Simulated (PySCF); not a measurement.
# C4H7ClOSi: what the fields show

```xyz
14

C    -2.0458   -0.4333   -0.0418
C    -0.7712   -0.0968   -0.1271
C    -0.2938    1.3342   -0.0563
O     1.0771    1.3903    0.2657
Si    1.8217   -0.0499    0.4383
Cl    3.5078   -0.0500   -0.6427
C     0.3701   -1.0619   -0.2645
H    -2.3632   -1.4602   -0.0924
H    -2.8217    0.3049    0.0688
H    -0.4318    1.8348   -1.0224
H    -0.8495    1.8942    0.7019
H     2.1228   -0.3147    1.8384
H     0.5280   -1.2899   -1.3218
H     0.1488   -2.0022    0.2338
```

Geometry: GFN2-xTB.

All numbers below come from CAM-B3LYP/def2-SVPD, SCF density, gas phase in PySCF.

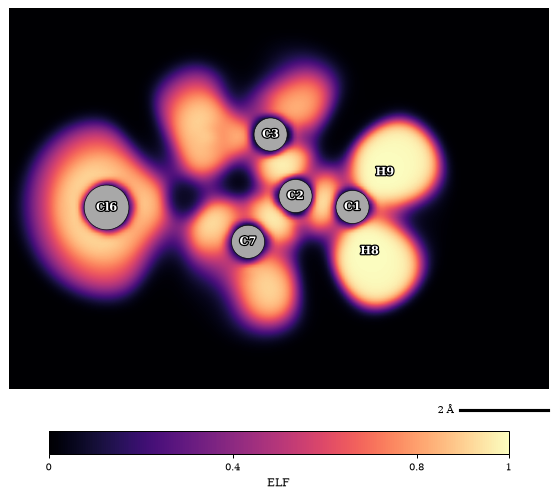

Figure 1. ELF on the plane of atoms C2, C1 and H8. Grey discs cover the atomic cores.

Read the bonding off the picture.

- The plane passes through C, Cl and H nuclei.
- C–C (1.32 Å): the ELF peaks at about 0.95 between the atoms (a multiple bond).
- C–H (1.08 Å): the ELF climbs to about 1 towards the hydrogen, as it does in any bond to H (a covalent bond by its length).
- C–C (1.50 Å): the ELF peaks at about 0.95 between the atoms; localised, covalent bonding.
- The ELF also peaks beside Cl6 and O4, away from the bonds: lone-pair regions.

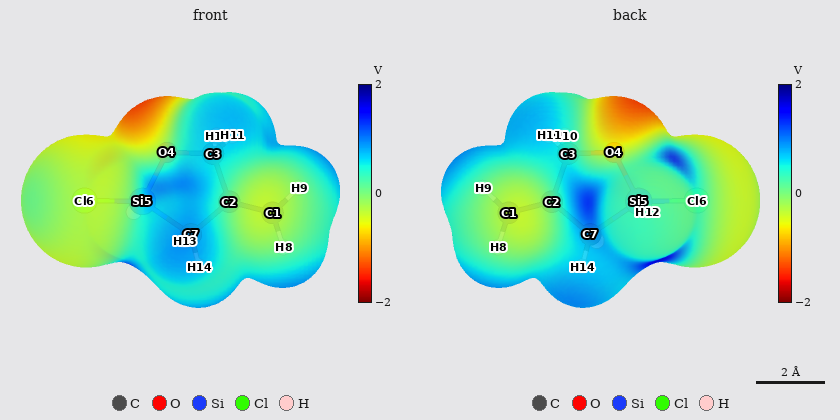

Figure 2. The molecular electrostatic potential painted on the density surface at 0.002 e/bohr³, seen from the front and from behind; red is negative and blue positive.

Describe the electrostatic potential map.

The most negative region (about −1.3 V) lies over O4, the most positive (about +1.4 V) over Si5. O4 is a likely acceptor of a hydrogen bond.

What dipole moment does the calculation give?

Its dipole moment is 2.09 D.

Timing: the TDDFT CAM-B3LYP/def2-SVPD run behind this (14 atoms in its input) took 89 s on one thread of Arm Neoverse N1, with a peak memory of 0.95 GiB. The host was shared with other jobs, which can slow a run.
